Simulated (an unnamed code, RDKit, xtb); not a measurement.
# C3H8F2SSi2: ranking a sample of isomers, part 3 of 3

A sample of isomers of C3H8F2SSi2 is drawn. Aim: find which of them has the lowest free energy at 298.15 K, then its properties. The sample is small against all isomers, and the most stable one of this formula need not be in it.

xtb, the unnamed code and PySCF; isolated molecules.

## 6. After refinement

```csv
label,spin,r2SCAN-D4/def2-SVP (kcal/mol),"B3LYP-D3(BJ)/def2-SVP, relaxed (kcal/mol)",time
c785a,singlet,0.0,0.0,2 min
c988a,singlet,4.1,3.8,57 s
c962b,singlet,1.3,5.2,88 s
c172a,singlet,7.2,10.1,86 s
```

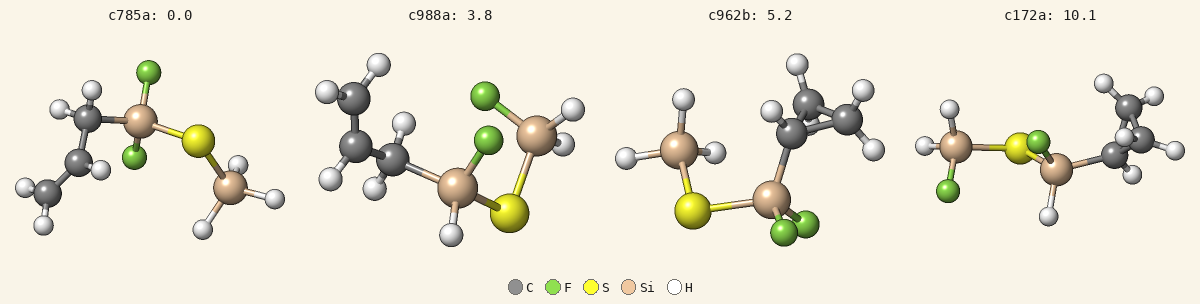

The relaxed structures, with energies at B3LYP-D3(BJ)/def2-SVP in kcal/mol.

## 7. Are they minima? Harmonic frequencies

The lowest few in one piece go on as finalists. In this search the thermal terms come from GFN2-xTB at its own nearest minimum. The first, c785a:

start.xyz reads:

```xyz
16
c785a
C     -1.285389    -0.769532    -3.090278
C     -0.901242    -1.642619    -2.154879
C     -1.277322    -1.569825    -0.701431
F     -0.332282    -0.902616     1.895656
F      0.463916     0.611837    -0.028481
S      1.904584    -2.075292     0.099439
Si     0.126862    -0.933814     0.341902
Si     3.376408    -0.469596     0.034369
H     -0.950621    -0.864130    -4.126291
H     -1.947593     0.070370    -2.855571
H     -0.224563    -2.459210    -2.431714
H     -1.559460    -2.562054    -0.306966
H     -2.136693    -0.897137    -0.537673
H      3.262175     0.402645     1.231690
H      4.682384    -1.179874     0.037377
H      3.233555     0.332731    -1.207574
```

Run with:

```bash
$ xtb start.xyz --gfn 2 --ohess tight
```

Output, shortened:

```text
[...]
         ::                     SUMMARY                     ::
         :::::::::::::::::::::::::::::::::::::::::::::::::::::
         :: total energy             -26.810501428286 Eh    ::
         :: gradient norm              0.000235963055 Eh/a0 ::
         :: HOMO-LUMO gap              4.577029459776 eV    ::
         ::.................................................::
         :: SCC energy               -27.052316327175 Eh    ::
         :: -> isotropic ES            0.063685845597 Eh    ::
         :: -> anisotropic ES          0.000879994637 Eh    ::
         :: -> anisotropic XC          0.005242602022 Eh    ::
         :: -> dispersion             -0.013574723275 Eh    ::
         :: repulsion energy           0.241814898889 Eh    ::
         :: add. restraining           0.000000000000 Eh    ::
         :: total charge               0.000000000000 e     ::
         :::::::::::::::::::::::::::::::::::::::::::::::::::::
[...]
          | TOTAL ENERGY              -26.810501428304 Eh   |
          | TOTAL ENTHALPY            -26.695568267272 Eh   |
          | TOTAL FREE ENERGY         -26.748334171994 Eh   |
          | GRADIENT NORM               0.000236111254 Eh/α |
[...]
```

## 8. Thermal terms of the finalists

As xtb prints them, at 298.15 K, with its own treatment of low modes:

```csv
label,SMILES,spin,lowest mode (cm⁻¹),zero-point (kcal/mol),G − E (kcal/mol)
c785a,C=CC[Si](F)(F)S[SiH3],singlet,23,63.7,39.0
c988a,C=CC[Si@H](F)S[SiH2]F,singlet,27,64.1,39.5
c962b,F[Si](F)(S[SiH3])C1CC1,singlet,22,65.0,41.0
c172a,F[SiH2]S[Si@H](F)C1CC1,singlet,15,65.5,41.4
```

## 9. Energies at the top level

Each finalist gets a single point at CCSD(T)/def2-SVP + MP2/def2-TZVPP - MP2/def2-SVP.

c785a, CCSD(T)/def2-SVP:

input.yaml reads:

```yaml
basis:
  gaussian:
    orbitals: def2-SVP
crystal:
  periodic: [false, false, false]
  atoms:
    - {symbol: C, position_ang: [-1.285389, -0.769532, -3.090278]}
    - {symbol: C, position_ang: [-0.901242, -1.642619, -2.154879]}
    - {symbol: C, position_ang: [-1.277322, -1.569825, -0.701431]}
    - {symbol: F, position_ang: [-0.332282, -0.902616, 1.895656]}
    - {symbol: F, position_ang: [0.463916, 0.611837, -0.028481]}
    - {symbol: S, position_ang: [1.904584, -2.075292, 0.099439]}
    - {symbol: Si, position_ang: [0.126862, -0.933814, 0.341902]}
    - {symbol: Si, position_ang: [3.376408, -0.469596, 0.034369]}
    - {symbol: H, position_ang: [-0.950621, -0.864130, -4.126291]}
    - {symbol: H, position_ang: [-1.947593, 0.070370, -2.855571]}
    - {symbol: H, position_ang: [-0.224563, -2.459210, -2.431714]}
    - {symbol: H, position_ang: [-1.559460, -2.562054, -0.306966]}
    - {symbol: H, position_ang: [-2.136693, -0.897137, -0.537673]}
    - {symbol: H, position_ang: [3.262175, 0.402645, 1.231690]}
    - {symbol: H, position_ang: [4.682384, -1.179874, 0.037377]}
    - {symbol: H, position_ang: [3.233555, 0.332731, -1.207574]}
correlation:
  method: ccsd_t
  frozen_orbitals: {Si: 5, H: 0, C: 1, F: 1, S: 5}
```

Run with:

```bash
$ dft run input.yaml --threads 4 --pin off --max-ram 7830MiB --events-out events.jsonl --progress --plain --runs-dir runs
```

Output, shortened:

```text
Warning: RAYON_NUM_THREADS=4 ignored (pool sized by the plan → 4); use --threads N
Functional definition: HF
  name "HF"
[...]
1596 factors; integrals over basis functions are off by at most 1.5e-3 eV
[...]
mean field -35161.28774553 eV, -1292.1534914714 hartree, gradient 2.1e-6 eV, S^2 0.000000; 0 other end points of the search recorded, 0 dependent functions left out
20 core orbitals not correlated: weight in the atoms' cores, before any rotation towards them, 1.000 or more for the frozen orbitals, at most 0.000 for the correlated occupied ones
reference -35161.28774553 eV, -1292.1534914714 hartree; 24, 24 occupied and 120, 120 virtual orbitals, 1596 factors
second order -29.81292594 eV of doubles, -0.00000000 eV of singles
cycle   1  -30.89017842 eV  change    -1.1e0 eV  update   1.3e-1
[...]
cycle   8  -31.84978228 eV  change    3.0e-5 eV  update   4.9e-5
perturbative correction -0.86741210 eV, -0.0318768066 hartree
Total energy: -35194.00493991 eV, -1293.3558261882 hartree
```

Run time: 59 s. Hardware: 4 threads of Arm Neoverse V1, shared host; peak memory 1.7 GiB.

## 10. c785a at MP2/def2-TZVPP

Edit input.yaml of step 9 so:

```diff
@@ -1,4 +1 @@
-basis:
-  gaussian:
-    orbitals: def2-SVP
 crystal:
@@ -22,4 +19,7 @@
     - {symbol: H, position_ang: [3.233555, 0.332731, -1.207574]}
+basis:
+  gaussian:
+    orbitals: def2-TZVPP
 correlation:
-  method: ccsd_t
+  method: mp2
   frozen_orbitals: {Si: 5, H: 0, C: 1, F: 1, S: 5}
```

Run with:

```bash
$ dft run input.yaml --threads 4 --pin off --max-ram 7830MiB --events-out events.jsonl --progress --plain --runs-dir runs
```

Output, shortened:

```text
Warning: RAYON_NUM_THREADS=4 ignored (pool sized by the plan → 4); use --threads N
[... 2 set-up lines as earlier in the session ...]
[...]
2328 factors; integrals over basis functions are off by at most 1.3e-3 eV
[...]
mean field -35181.44805554 eV, -1292.8943691990 hartree, gradient 2.6e-6 eV, S^2 0.000000; 0 other end points of the search recorded, 0 dependent functions left out
20 core orbitals not correlated: weight in the atoms' cores, before any rotation towards them, 1.000 or more for the frozen orbitals, at most 0.000 for the correlated occupied ones
reference -35181.44805554 eV, -1292.8943691990 hartree; 24, 24 occupied and 349, 349 virtual orbitals, 2328 factors
second order -38.33487243 eV of doubles, -0.00000000 eV of singles
Total energy: -35219.78292796 eV, -1294.3031497764 hartree
```

It took 15 s on 4 threads of Arm Neoverse V1, shared host; peak memory 1.6 GiB.

## 11. c988a at CCSD(T)/def2-SVP

input.yaml reads:

```yaml
crystal:
  periodic: [false, false, false]
  atoms:
    - {symbol: C, position_ang: [-2.170158, -1.583422, -1.186947]}
    - {symbol: C, position_ang: [-0.960361, -1.205769, -1.613010]}
    - {symbol: C, position_ang: [-0.350658, 0.147350, -1.380227]}
    - {symbol: F, position_ang: [-0.405399, -0.028095, 1.441120]}
    - {symbol: F, position_ang: [-1.242255, 3.025592, 0.054816]}
    - {symbol: S, position_ang: [1.660713, 2.049025, 0.504287]}
    - {symbol: Si, position_ang: [0.644505, 0.163522, 0.206518]}
    - {symbol: Si, position_ang: [-0.014737, 3.238779, 1.112591]}
    - {symbol: H, position_ang: [-2.542850, -2.596483, -1.357900]}
    - {symbol: H, position_ang: [-2.830022, -0.891617, -0.653603]}
    - {symbol: H, position_ang: [-0.329137, -1.938196, -2.131282]}
    - {symbol: H, position_ang: [-1.114042, 0.933799, -1.261119]}
    - {symbol: H, position_ang: [0.310882, 0.452421, -2.208009]}
    - {symbol: H, position_ang: [1.676712, -0.897353, 0.286042]}
    - {symbol: H, position_ang: [0.433523, 4.650177, 1.051758]}
    - {symbol: H, position_ang: [-0.530956, 2.865906, 2.448297]}
basis:
  gaussian:
    orbitals: def2-SVP
correlation:
  method: ccsd_t
  frozen_orbitals: {Si: 5, H: 0, C: 1, F: 1, S: 5}
```

Run with:

```bash
$ dft run input.yaml --threads 4 --pin off --max-ram 7830MiB --events-out events.jsonl --progress --plain --runs-dir runs
```

Output, shortened:

```text
Warning: RAYON_NUM_THREADS=4 ignored (pool sized by the plan → 4); use --threads N
[... 2 set-up lines as earlier in the session ...]
[...]
1595 factors; integrals over basis functions are off by at most 1.6e-3 eV
[...]
mean field -35161.11490727 eV, -1292.1471397825 hartree, gradient 2.2e-6 eV, S^2 0.000000; 0 other end points of the search recorded, 0 dependent functions left out
20 core orbitals not correlated: weight in the atoms' cores, before any rotation towards them, 1.000 or more for the frozen orbitals, at most 0.000 for the correlated occupied ones
reference -35161.11490727 eV, -1292.1471397825 hartree; 24, 24 occupied and 120, 120 virtual orbitals, 1595 factors
second order -29.80783858 eV of doubles, -0.00000000 eV of singles
cycle   1  -30.87677112 eV  change    -1.1e0 eV  update   1.3e-1
[...]
cycle   8  -31.83664615 eV  change    2.5e-5 eV  update   4.4e-5
perturbative correction -0.86938659 eV, -0.0319493678 hartree
Total energy: -35193.82094001 eV, -1293.3490643168 hartree
```

Run time: 59 s. Hardware: 4 threads of Arm Neoverse V1, shared host; peak memory 1.7 GiB.

## 12. Free energies and the winner

Energies in kcal/mol from c785a; G adds the thermal terms to the CCSD(T)/def2-SVP + MP2/def2-TZVPP - MP2/def2-SVP energy. The columns left of the relaxed level are at the tight-binding geometries.

```csv
label,SMILES,spin,GFN2-xTB,HF/STO-3G,r2SCAN-D4/def2-SVP,B3LYP-D3(BJ)/def2-SVP,HF/def2-SVP,MP2/def2-SVP,CCSD(T)/def2-SVP + MP2/def2-TZVPP - MP2/def2-SVP,G,share at equilibrium,T1
c785a,C=CC[Si](F)(F)S[SiH3],singlet,0.0,0.0,0.0,0.0,0.0,0.0,0.0,0.0,100.0 %,0.011
c988a,C=CC[Si@H](F)S[SiH2]F,singlet,-5.9,5.2,4.1,3.8,4.0,4.1,4.2,4.8,< 0.1 %,0.012
c962b,F[Si](F)(S[SiH3])C1CC1,singlet,-5.0,-5.6,1.3,5.2,6.2,1.2,4.4,6.4,< 0.1 %,0.011
c172a,F[SiH2]S[Si@H](F)C1CC1,singlet,-11.9,0.0,7.2,10.1,9.2,5.8,9.8,12.2,< 0.1 %,0.011
```

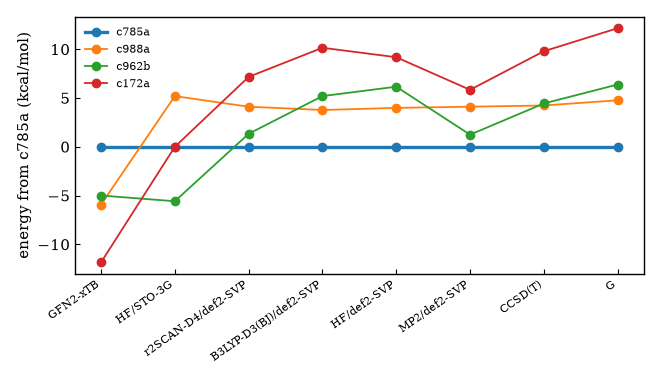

The finalists at each level, measured from c785a.

Lowest found: c785a, `C=CC[Si](F)(F)S[SiH3]`, a singlet. Bond lengths: C1–C2 1.336 Å, C2–C3 1.503 Å, C3–Si7 1.861 Å, F4–Si7 1.620 Å, F5–Si7 1.625 Å, S6–Si7 2.127 Å, S6–Si8 2.179 Å, C1–H9 1.093 Å, C1–H10 1.095 Å, C2–H11 1.096 Å, C3–H12 1.104 Å, C3–H13 1.104 Å, Si8–H14 1.486 Å, Si8–H15 1.487 Å, Si8–H16 1.485 Å. Some angles: C1–C2–C3 125.0°, C2–C3–Si7 111.7°, C3–Si7–F4 109.3°, C3–Si7–F5 110.7°, C3–Si7–S6 112.5°, F4–Si7–F5 105.0°, F4–Si7–S6 110.9°, F5–Si7–S6 108.1°, Si7–S6–Si8 99.9°, C1–C2–H11 119.2°.

```xyz
16

C    -1.2854   -0.7695   -3.0903
C    -0.9012   -1.6426   -2.1549
C    -1.2773   -1.5698   -0.7014
F    -0.3323   -0.9026    1.8957
F     0.4639    0.6118   -0.0285
S     1.9046   -2.0753    0.0994
Si    0.1269   -0.9338    0.3419
Si    3.3764   -0.4696    0.0344
H    -0.9506   -0.8641   -4.1263
H    -1.9476    0.0704   -2.8556
H    -0.2246   -2.4592   -2.4317
H    -1.5595   -2.5621   -0.3070
H    -2.1367   -0.8971   -0.5377
H     3.2622    0.4026    1.2317
H     4.6824   -1.1799    0.0374
H     3.2336    0.3327   -1.2076
```

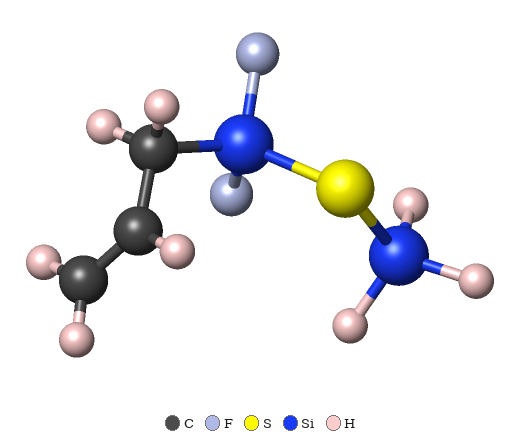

The lowest structure found, seen from a chosen angle (carbon dark grey, fluorine light blue, sulfur yellow, silicon blue, hydrogen pink).

## 13. Results

What follows sums up all 3 parts.

| quantity | value |
| --- | --- |
| lowest structure found | C=CC[Si](F)(F)S[SiH3], singlet |
| next finalist | C=CC[Si@H](F)S[SiH2]F, singlet, 4.8 kcal/mol higher in G |
| share at equilibrium, among the finalists | 100.0 % |
| funnel | 23 starts, 23 minima at GFN2-xTB, 10 screening runs, 4 relaxed, 4 ranked |

What this shows: The lowest structure found is `C=CC[Si](F)(F)S[SiH3]`. The margin of 4.8 kcal/mol over the next finalist is beyond the usual error of the last level; it says nothing of structures that weren't ranked. r2SCAN-D4/def2-SVP, B3LYP-D3(BJ)/def2-SVP, HF/def2-SVP and MP2/def2-SVP already put its bonding pattern lowest among the structures in one piece; GFN2-xTB favours the singlet F[SiH2]S[Si@H](F)C1CC1 (c172b, not a finalist); HF/STO-3G favours the singlet F[Si](F)(S[SiH3])C1CC1 (c962a, not a finalist). 7 minima inside the window were never screened. Lowest found is not proven lowest: the search is finite, and each finalist counts with one conformer. Only 7 drawn patterns were tried, so whole families of isomers are missing, and the result ranks this sample alone. The lowest isomer need not be the one that is made and kept in a bottle, which depends on barriers.
